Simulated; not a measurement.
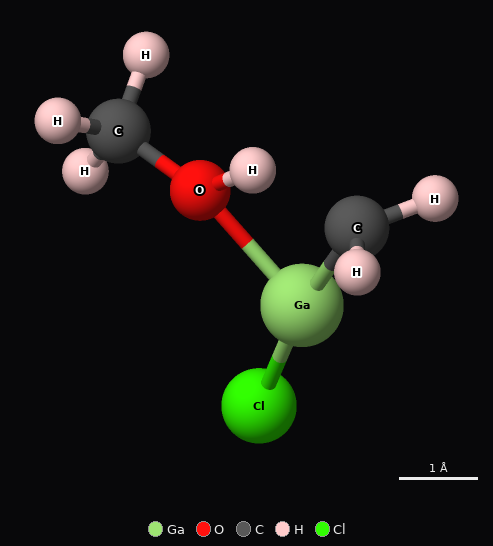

**Figure 1.** The input geometry (ball-and-stick view, seen at a tilt). Sticks mark near contacts. Bond lengths as drawn: Cl–Ga 2.15 Å, C–Ga 1.93 Å, C–H 1.09 Å, C–O 1.40 Å, Ga–O 1.98 Å and H–O 1.10 Å.

Molecular dynamics of C2H6ClGaO (part 1 of 3)

- system: C2H6ClGaO
- method: RHF/def2-SVP

It belongs to a series of runs on one base structure; here: dynamics from the highest image of the converged band.

Output:
```
Engine: dft, x86_64-unknown-linux-gnu
Functional definition: HF
  exchange = exact_x
  correlation = 0
1304 factors; integrals over basis functions are off by at most 4.1e-4 eV
mean field evaluation 1: about -69012.7623 eV, gradient 3.5e1 eV
mean field evaluation 2: about -69012.8368 eV, gradient 3.5e1 eV
mean field evaluation 4: about -69015.9417 eV, gradient 3.6e0 eV
mean field evaluation 8: about -69015.9874 eV, gradient 1.4e-1 eV
mean field -69015.98762256 eV, -2536.2907644124 hartree, gradient 2.6e-5 eV, S^2 0.000000; 0 other end points of the search recorded, 0 dependent functions left out
the calculation of the forces begins
reference -69015.98762256 eV, -2536.2907644124 hartree; 37, 37 occupied and 85, 85 virtual orbitals, 1304 factors
md step     0: t =     0.00 fs  T =   100.0 K  F+E_penalty+E_count = -69015.98762256 eV  E_kin = 0.116334 eV  conserved = -69015.87128856 eV  (37 SCF iters)
these checks for a lower state are left out or cut short: starts, cluster_reference, orbital_swaps, neighbouring_geometries, increment
1304 factors; integrals over basis functions are off by at most 4.1e-4 eV
mean field evaluation 16: about -69015.9858 eV, gradient 3.4e-4 eV
mean field -69015.98581821 eV, -2536.2906981038 hartree, gradient 3.3e-5 eV, S^2 0.000000; 0 other end points of the search recorded, 0 dependent functions left out
the calculation of the forces begins
reference -69015.98581821 eV, -2536.2906981038 hartree; 37, 37 occupied and 85, 85 virtual orbitals, 1304 factors
md step     1: t =     0.50 fs  T =    98.5 K  F+E_penalty+E_count = -69015.98581821 eV  E_kin = 0.114570 eV  conserved = -69015.87124772 eV  (37 SCF iters)
[... from here on the SCF iterations and repeated set-up lines of each step are left out, up to the last step ...]
md step     2: t =     1.00 fs  T =    94.3 K  F+E_penalty+E_count = -69015.98086842 eV  E_kin = 0.109717 eV  conserved = -69015.87115181 eV  (37 SCF iters)
md step     3: t =     1.50 fs  T =    88.7 K  F+E_penalty+E_count = -69015.97425169 eV  E_kin = 0.103223 eV  conserved = -69015.87102911 eV  (31 SCF iters)
md step     4: t =     2.00 fs  T =    83.3 K  F+E_penalty+E_count = -69015.96786808 eV  E_kin = 0.096953 eV  conserved = -69015.87091552 eV  (30 SCF iters)
md step     5: t =     2.50 fs  T =    79.6 K  F+E_penalty+E_count = -69015.96348006 eV  E_kin = 0.092640 eV  conserved = -69015.87084041 eV  (30 SCF iters)
md step     6: t =     3.00 fs  T =    78.6 K  F+E_penalty+E_count = -69015.96225424 eV  E_kin = 0.091439 eV  conserved = -69015.87081522 eV  (30 SCF iters)
md step     7: t =     3.50 fs  T =    80.6 K  F+E_penalty+E_count = -69015.96458450 eV  E_kin = 0.093757 eV  conserved = -69015.87082773 eV  (30 SCF iters)
md step     8: t =     4.00 fs  T =    85.5 K  F+E_penalty+E_count = -69015.97027644 eV  E_kin = 0.099429 eV  conserved = -69015.87084701 eV  (37 SCF iters)
md step     9: t =     4.50 fs  T =    93.0 K  F+E_penalty+E_count = -69015.97903348 eV  E_kin = 0.108201 eV  conserved = -69015.87083219 eV  (37 SCF iters)
md step    10: t =     5.00 fs  T =   103.5 K  F+E_penalty+E_count = -69015.99109779 eV  E_kin = 0.120354 eV  conserved = -69015.87074381 eV  (36 SCF iters)
md step    11: t =     5.50 fs  T =   118.0 K  F+E_penalty+E_count = -69016.00787255 eV  E_kin = 0.137321 eV  conserved = -69015.87055193 eV  (35 SCF iters)
md step    12: t =     6.00 fs  T =   139.4 K  F+E_penalty+E_count = -69016.03240014 eV  E_kin = 0.162161 eV  conserved = -69015.87023938 eV  (35 SCF iters)
md step    13: t =     6.50 fs  T =   171.8 K  F+E_penalty+E_count = -69016.06964536 eV  E_kin = 0.199844 eV  conserved = -69015.86980165 eV  (36 SCF iters)
md step    14: t =     7.00 fs  T =   221.2 K  F+E_penalty+E_count = -69016.12659068 eV  E_kin = 0.257341 eV  conserved = -69015.86924977 eV  (35 SCF iters)
md step    15: t =     7.50 fs  T =   295.3 K  F+E_penalty+E_count = -69016.21212003 eV  E_kin = 0.343492 eV  conserved = -69015.86862755 eV  (35 SCF iters)
md step    16: t =     8.00 fs  T =   402.6 K  F+E_penalty+E_count = -69016.33645416 eV  E_kin = 0.468391 eV  conserved = -69015.86806277 eV  (36 SCF iters)
md step    17: t =     8.50 fs  T =   551.5 K  F+E_penalty+E_count = -69016.50939808 eV  E_kin = 0.641525 eV  conserved = -69015.86787263 eV  (37 SCF iters)
md step    18: t =     9.00 fs  T =   745.5 K  F+E_penalty+E_count = -69016.73591875 eV  E_kin = 0.867226 eV  conserved = -69015.86869301 eV  (35 SCF iters)
md step    19: t =     9.50 fs  T =   976.3 K  F+E_penalty+E_count = -69017.00725925 eV  E_kin = 1.135747 eV  conserved = -69015.87151186 eV  (35 SCF iters)
md step    20: t =    10.00 fs  T =  1212.2 K  F+E_penalty+E_count = -69017.28748364 eV  E_kin = 1.410202 eV  conserved = -69015.87728173 eV  (35 SCF iters)
md step    21: t =    10.50 fs  T =  1389.5 K  F+E_penalty+E_count = -69017.50202481 eV  E_kin = 1.616498 eV  conserved = -69015.88552637 eV  (38 SCF iters)
md step    22: t =    11.00 fs  T =  1425.7 K  F+E_penalty+E_count = -69017.55001466 eV  E_kin = 1.658547 eV  conserved = -69015.89146748 eV  (36 SCF iters)
md step    23: t =    11.50 fs  T =  1284.3 K  F+E_penalty+E_count = -69017.37911183 eV  E_kin = 1.494025 eV  conserved = -69015.88508657 eV  (35 SCF iters)
md step    24: t =    12.00 fs  T =  1076.7 K  F+E_penalty+E_count = -69017.11707704 eV  E_kin = 1.252569 eV  conserved = -69015.86450793 eV  (35 SCF iters)
md step    25: t =    12.50 fs  T =  1038.1 K  F+E_penalty+E_count = -69017.06228379 eV  E_kin = 1.207670 eV  conserved = -69015.85461331 eV  (34 SCF iters)
md step    26: t =    13.00 fs  T =  1267.7 K  F+E_penalty+E_count = -69017.34641309 eV  E_kin = 1.474772 eV  conserved = -69015.87164088 eV  (35 SCF iters)
md step    27: t =    13.50 fs  T =  1588.0 K  F+E_penalty+E_count = -69017.73753316 eV  E_kin = 1.847338 eV  conserved = -69015.89019494 eV  (35 SCF iters)
md step    28: t =    14.00 fs  T =  1772.9 K  F+E_penalty+E_count = -69017.95518515 eV  E_kin = 2.062523 eV  conserved = -69015.89266235 eV  (34 SCF iters)
md step    29: t =    14.50 fs  T =  1754.8 K  F+E_penalty+E_count = -69017.92726035 eV  E_kin = 2.041441 eV  conserved = -69015.88581945 eV  (35 SCF iters)
md step    30: t =    15.00 fs  T =  1589.2 K  F+E_penalty+E_count = -69017.72720526 eV  E_kin = 1.848781 eV  conserved = -69015.87842405 eV  (35 SCF iters)
md step    31: t =    15.50 fs  T =  1357.1 K  F+E_penalty+E_count = -69017.45215394 eV  E_kin = 1.578741 eV  conserved = -69015.87341308 eV  (36 SCF iters)
md step    32: t =    16.00 fs  T =  1119.2 K  F+E_penalty+E_count = -69017.17260986 eV  E_kin = 1.302005 eV  conserved = -69015.87060475 eV  (35 SCF iters)
md step    33: t =    16.50 fs  T =   911.6 K  F+E_penalty+E_count = -69016.92969525 eV  E_kin = 1.060520 eV  conserved = -69015.86917490 eV  (36 SCF iters)
md step    34: t =    17.00 fs  T =   753.4 K  F+E_penalty+E_count = -69016.74499938 eV  E_kin = 0.876517 eV  conserved = -69015.86848275 eV  (36 SCF iters)
md step    35: t =    17.50 fs  T =   654.3 K  F+E_penalty+E_count = -69016.62928352 eV  E_kin = 0.761120 eV  conserved = -69015.86816302 eV  (36 SCF iters)
md step    36: t =    18.00 fs  T =   618.6 K  F+E_penalty+E_count = -69016.58764682 eV  E_kin = 0.719597 eV  conserved = -69015.86805003 eV  (37 SCF iters)
md step    37: t =    18.50 fs  T =   648.0 K  F+E_penalty+E_count = -69016.62191780 eV  E_kin = 0.753823 eV  conserved = -69015.86809519 eV  (37 SCF iters)
md step    38: t =    19.00 fs  T =   741.8 K  F+E_penalty+E_count = -69016.73134406 eV  E_kin = 0.863020 eV  conserved = -69015.86832410 eV  (36 SCF iters)
md step    39: t =    19.50 fs  T =   896.9 K  F+E_penalty+E_count = -69016.91220459 eV  E_kin = 1.043371 eV  conserved = -69015.86883391 eV  (36 SCF iters)
md step    40: t =    20.00 fs  T =  1105.9 K  F+E_penalty+E_count = -69017.15638973 eV  E_kin = 1.286551 eV  conserved = -69015.86983828 eV  (36 SCF iters)
md step    41: t =    20.50 fs  T =  1355.2 K  F+E_penalty+E_count = -69017.44834443 eV  E_kin = 1.576585 eV  conserved = -69015.87175961 eV  (35 SCF iters)
md step    42: t =    21.00 fs  T =  1619.4 K  F+E_penalty+E_count = -69017.75921407 eV  E_kin = 1.883887 eV  conserved = -69015.87532693 eV  (34 SCF iters)
md step    43: t =    21.50 fs  T =  1853.2 K  F+E_penalty+E_count = -69018.03736646 eV  E_kin = 2.155919 eV  conserved = -69015.88144741 eV  (36 SCF iters)
md step    44: t =    22.00 fs  T =  1984.5 K  F+E_penalty+E_count = -69018.19875917 eV  E_kin = 2.308672 eV  conserved = -69015.89008719 eV  (35 SCF iters)
md step    45: t =    22.50 fs  T =  1924.9 K  F+E_penalty+E_count = -69018.13622089 eV  E_kin = 2.239304 eV  conserved = -69015.89691685 eV  (35 SCF iters)
md step    46: t =    23.00 fs  T =  1637.1 K  F+E_penalty+E_count = -69017.79478309 eV  E_kin = 1.904549 eV  conserved = -69015.89023367 eV  (35 SCF iters)
md step    47: t =    23.50 fs  T =  1262.6 K  F+E_penalty+E_count = -69017.33312032 eV  E_kin = 1.468861 eV  conserved = -69015.86425899 eV  (35 SCF iters)
md step    48: t =    24.00 fs  T =  1121.6 K  F+E_penalty+E_count = -69017.15305100 eV  E_kin = 1.304853 eV  conserved = -69015.84819829 eV  (36 SCF iters)
md step    49: t =    24.50 fs  T =  1383.4 K  F+E_penalty+E_count = -69017.47784085 eV  E_kin = 1.609359 eV  conserved = -69015.86848227 eV  (36 SCF iters)
md step    50: t =    25.00 fs  T =  1829.8 K  F+E_penalty+E_count = -69018.02228517 eV  E_kin = 2.128640 eV  conserved = -69015.89364552 eV  (34 SCF iters)
md step    51: t =    25.50 fs  T =  2142.1 K  F+E_penalty+E_count = -69018.39021813 eV  E_kin = 2.492024 eV  conserved = -69015.89819397 eV  (34 SCF iters)
md step    52: t =    26.00 fs  T =  2204.2 K  F+E_penalty+E_count = -69018.45448839 eV  E_kin = 2.564210 eV  conserved = -69015.89027790 eV  (34 SCF iters)
md step    53: t =    26.50 fs  T =  2070.4 K  F+E_penalty+E_count = -69018.28981991 eV  E_kin = 2.408566 eV  conserved = -69015.88125404 eV  (33 SCF iters)
md step    54: t =    27.00 fs  T =  1837.0 K  F+E_penalty+E_count = -69018.01197266 eV  E_kin = 2.137018 eV  conserved = -69015.87495476 eV  (34 SCF iters)
md step    55: t =    27.50 fs  T =  1579.9 K  F+E_penalty+E_count = -69017.70926358 eV  E_kin = 1.837985 eV  conserved = -69015.87127871 eV  (34 SCF iters)
md step    56: t =    28.00 fs  T =  1346.6 K  F+E_penalty+E_count = -69017.43582563 eV  E_kin = 1.566507 eV  conserved = -69015.86931880 eV  (33 SCF iters)
md step    57: t =    28.50 fs  T =  1163.2 K  F+E_penalty+E_count = -69017.22158242 eV  E_kin = 1.353234 eV  conserved = -69015.86834857 eV  (35 SCF iters)
md step    58: t =    29.00 fs  T =  1043.5 K  F+E_penalty+E_count = -69017.08183638 eV  E_kin = 1.213907 eV  conserved = -69015.86792906 eV  (35 SCF iters)
md step    59: t =    29.50 fs  T =   993.4 K  F+E_penalty+E_count = -69017.02343596 eV  E_kin = 1.155610 eV  conserved = -69015.86782590 eV  (35 SCF iters)
md step    60: t =    30.00 fs  T =  1014.5 K  F+E_penalty+E_count = -69017.04816968 eV  E_kin = 1.180231 eV  conserved = -69015.86793905 eV  (36 SCF iters)
md step    61: t =    30.50 fs  T =  1105.4 K  F+E_penalty+E_count = -69017.15424217 eV  E_kin = 1.285962 eV  conserved = -69015.86828008 eV  (35 SCF iters)
md step    62: t =    31.00 fs  T =  1261.1 K  F+E_penalty+E_count = -69017.33611766 eV  E_kin = 1.467119 eV  conserved = -69015.86899838 eV  (34 SCF iters)
md step    63: t =    31.50 fs  T =  1471.5 K  F+E_penalty+E_count = -69017.58235741 eV  E_kin = 1.711904 eV  conserved = -69015.87045291 eV  (35 SCF iters)
md step    64: t =    32.00 fs  T =  1716.8 K  F+E_penalty+E_count = -69017.87051191 eV  E_kin = 1.997202 eV  conserved = -69015.87331001 eV  (35 SCF iters)
md step    65: t =    32.50 fs  T =  1959.4 K  F+E_penalty+E_count = -69018.15802791 eV  E_kin = 2.279477 eV  conserved = -69015.87855127 eV  (34 SCF iters)
md step    66: t =    33.00 fs  T =  2134.7 K  F+E_penalty+E_count = -69018.37022744 eV  E_kin = 2.483336 eV  conserved = -69015.88689151 eV  (34 SCF iters)
md step    67: t =    33.50 fs  T =  2149.1 K  F+E_penalty+E_count = -69018.39645383 eV  E_kin = 2.500103 eV  conserved = -69015.89635101 eV  (34 SCF iters)
md step    68: t =    34.00 fs  T =  1920.6 K  F+E_penalty+E_count = -69018.13194294 eV  E_kin = 2.234311 eV  conserved = -69015.89763200 eV  (34 SCF iters)
md step    69: t =    34.50 fs  T =  1497.5 K  F+E_penalty+E_count = -69017.61973162 eV  E_kin = 1.742130 eV  conserved = -69015.87760128 eV  (34 SCF iters)
md step    70: t =    35.00 fs  T =  1161.7 K  F+E_penalty+E_count = -69017.20110179 eV  E_kin = 1.351401 eV  conserved = -69015.84970063 eV  (35 SCF iters)
md step    71: t =    35.50 fs  T =  1220.5 K  F+E_penalty+E_count = -69017.27554736 eV  E_kin = 1.419895 eV  conserved = -69015.85565188 eV  (35 SCF iters)
md step    72: t =    36.00 fs  T =  1612.6 K  F+E_penalty+E_count = -69017.76124359 eV  E_kin = 1.875978 eV  conserved = -69015.88526554 eV  (33 SCF iters)
md step    73: t =    36.50 fs  T =  1996.4 K  F+E_penalty+E_count = -69018.22086612 eV  E_kin = 2.322501 eV  conserved = -69015.89836473 eV  (33 SCF iters)
md step    74: t =    37.00 fs  T =  2157.6 K  F+E_penalty+E_count = -69018.40308951 eV  E_kin = 2.510017 eV  conserved = -69015.89307204 eV  (34 SCF iters)
md step    75: t =    37.50 fs  T =  2102.6 K  F+E_penalty+E_count = -69018.32948318 eV  E_kin = 2.446056 eV  conserved = -69015.88342717 eV  (38 SCF iters)
md step    76: t =    38.00 fs  T =  1924.0 K  F+E_penalty+E_count = -69018.11448600 eV  E_kin = 2.238264 eV  conserved = -69015.87622245 eV  (38 SCF iters)
md step    77: t =    38.50 fs  T =  1704.5 K  F+E_penalty+E_count = -69017.85501256 eV  E_kin = 1.982900 eV  conserved = -69015.87211280 eV  (37 SCF iters)
md step    78: t =    39.00 fs  T =  1495.3 K  F+E_penalty+E_count = -69017.60959552 eV  E_kin = 1.739540 eV  conserved = -69015.87005503 eV  (38 SCF iters)
md step    79: t =    39.50 fs  T =  1323.4 K  F+E_penalty+E_count = -69017.40864303 eV  E_kin = 1.539545 eV  conserved = -69015.86909811 eV  (38 SCF iters)
md step    80: t =    40.00 fs  T =  1201.8 K  F+E_penalty+E_count = -69017.26673966 eV  E_kin = 1.398057 eV  conserved = -69015.86868247 eV  (38 SCF iters)
md step    81: t =    40.50 fs  T =  1136.3 K  F+E_penalty+E_count = -69017.19043981 eV  E_kin = 1.321906 eV  conserved = -69015.86853344 eV  (38 SCF iters)
md step    82: t =    41.00 fs  T =  1129.2 K  F+E_penalty+E_count = -69017.18220514 eV  E_kin = 1.313669 eV  conserved = -69015.86853591 eV  (39 SCF iters)
md step    83: t =    41.50 fs  T =  1180.6 K  F+E_penalty+E_count = -69017.24207236 eV  E_kin = 1.373412 eV  conserved = -69015.86866054 eV  (38 SCF iters)
md step    84: t =    42.00 fs  T =  1288.6 K  F+E_penalty+E_count = -69017.36806067 eV  E_kin = 1.499120 eV  conserved = -69015.86894040 eV  (37 SCF iters)
md step    85: t =    42.50 fs  T =  1449.4 K  F+E_penalty+E_count = -69017.55565617 eV  E_kin = 1.686172 eV  conserved = -69015.86948388 eV  (38 SCF iters)
md step    86: t =    43.00 fs  T =  1655.3 K  F+E_penalty+E_count = -69017.79622493 eV  E_kin = 1.925713 eV  conserved = -69015.87051201 eV  (37 SCF iters)
md step    87: t =    43.50 fs  T =  1892.3 K  F+E_penalty+E_count = -69018.07385346 eV  E_kin = 2.201431 eV  conserved = -69015.87242220 eV  (36 SCF iters)
md step    88: t =    44.00 fs  T =  2135.2 K  F+E_penalty+E_count = -69018.35985548 eV  E_kin = 2.484006 eV  conserved = -69015.87584932 eV  (37 SCF iters)
md step    89: t =    44.50 fs  T =  2340.8 K  F+E_penalty+E_count = -69018.60463150 eV  E_kin = 2.723111 eV  conserved = -69015.88152040 eV  (36 SCF iters)
md step    90: t =    45.00 fs  T =  2442.2 K  F+E_penalty+E_count = -69018.73037607 eV  E_kin = 2.841134 eV  conserved = -69015.88924196 eV  (37 SCF iters)
md step    91: t =    45.50 fs  T =  2360.7 K  F+E_penalty+E_count = -69018.64142702 eV  E_kin = 2.746349 eV  conserved = -69015.89507802 eV  (37 SCF iters)
md step    92: t =    46.00 fs  T =  2065.2 K  F+E_penalty+E_count = -69018.29155170 eV  E_kin = 2.402576 eV  conserved = -69015.88897536 eV  (36 SCF iters)
md step    93: t =    46.50 fs  T =  1681.8 K  F+E_penalty+E_count = -69017.82244483 eV  E_kin = 1.956544 eV  conserved = -69015.86590040 eV  (36 SCF iters)
md step    94: t =    47.00 fs  T =  1497.9 K  F+E_penalty+E_count = -69017.59248542 eV  E_kin = 1.742608 eV  conserved = -69015.84987724 eV  (35 SCF iters)
md step    95: t =    47.50 fs  T =  1686.1 K  F+E_penalty+E_count = -69017.82689520 eV  E_kin = 1.961558 eV  conserved = -69015.86533747 eV  (36 SCF iters)
md step    96: t =    48.00 fs  T =  2080.7 K  F+E_penalty+E_count = -69018.30889776 eV  E_kin = 2.420583 eV  conserved = -69015.88831435 eV  (37 SCF iters)
```

The run behind this (11 atoms in its input) took 4.3 min of wall time on 2 threads of Intel Xeon 6975P-C (Granite Rapids), with a peak memory of 0.32 GiB. Launch command: `dft run input.yaml --threads 2 --pin off --max-ram 3072MiB --backend cpu --events-out ev --progress --plain --runs-dir out`. The host was shared, and the program was a development build.
